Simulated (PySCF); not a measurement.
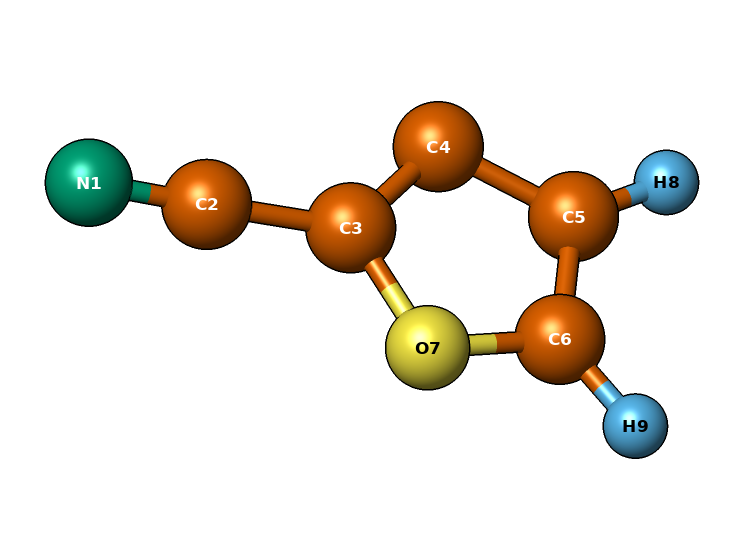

Charge 0, doublet. The computed structure is the end point of a GFN2-xTB optimisation. No frequency run is at hand to confirm it as a minimum. Level of theory: UKS B3LYP, pcH-1 on C H N O, non-relativistic (PySCF 2.14.0). Fermi-contact and spin-dipolar terms alone, no spin-orbit part.

Which nucleus has the largest dipolar (anisotropic) hyperfine coupling?

Answer. 13C at C4: principal values −78.5, −59.6, 138.2 MHz.

List the isotropic and dipolar parts for the nuclei with the largest dipolar parts, one of each equivalent set.

```tsv
atom	isotope	a_iso (MHz)	dipolar part (MHz)
C4	13C	550.0	−78.5, −59.6, 138.2
O7	17O	−8.5	−18.9, 6.9, 12.0
C3	13C	68.7	−17.1, −1.0, 18.1
C5	13C	31.8	−11.5, −2.9, 14.4
H8	1H	22.5	−6.5, −5.4, 11.9
H9	1H	9.7	−3.2, −2.5, 5.7
C6	13C	58.4	−4.7, −0.1, 4.9
N1	14N	−0.6	−2.1, 0.7, 1.4
```

Timing: the PySCF run behind this (9 atoms in its input) took 31 s of wall time on one thread of Arm Neoverse V2, with a peak memory of 0.68 GiB. The host was shared with other jobs.
